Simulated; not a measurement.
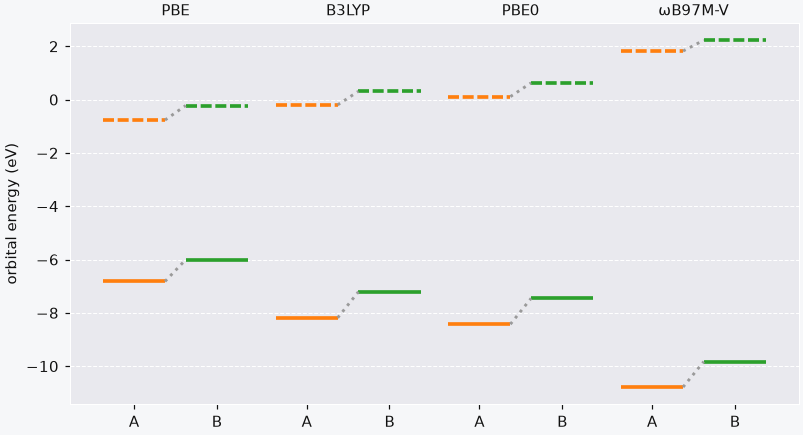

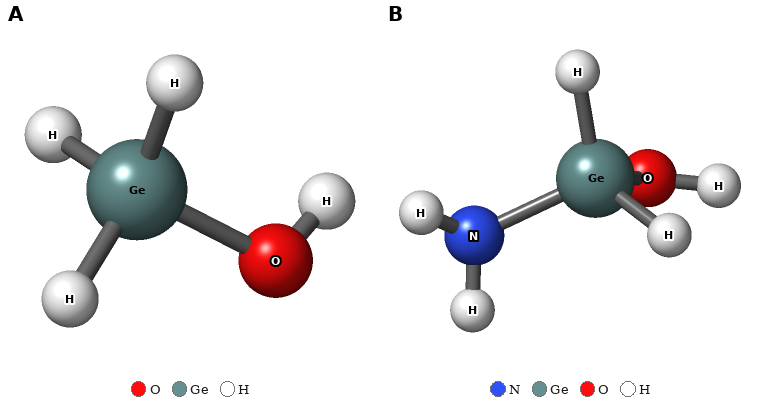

One change: A, GeH₄O (SMILES [OH][GeH3]), becomes B, GeNH₅O (SMILES [NH2][GeH2][OH]). H on Ge is replaced by NH₂. HOMO (solid) and LUMO (dashed) computed in def2-TZVPP at PBE0-D4/def2-TZVP geometries, both minima by their frequencies, gas phase. Empty levels above zero depend strongly on the basis.

Q: What does the change do to HOMO and LUMO?

A: PBE: the HOMO rises by 0.82 eV, the LUMO rises by 0.55 eV, and the separation goes from 6.05 to 5.78 eV. B3LYP: the HOMO rises by 0.98 eV, the LUMO rises by 0.51 eV, and the separation goes from 7.99 to 7.52 eV. PBE0: the HOMO rises by 0.97 eV, the LUMO rises by 0.51 eV, and the separation goes from 8.54 to 8.08 eV. ωB97M-V: the HOMO rises by 0.96 eV, the LUMO rises by 0.41 eV, and the separation goes from 12.61 to 12.06 eV.

Q: Do the functionals agree on the effect?

A: They agree on the direction for both levels; the HOMO shift lies between 0.82 and 0.98 eV and the LUMO shift between 0.41 and 0.55 eV, while the separations themselves differ by up to 6.6 eV between functionals.
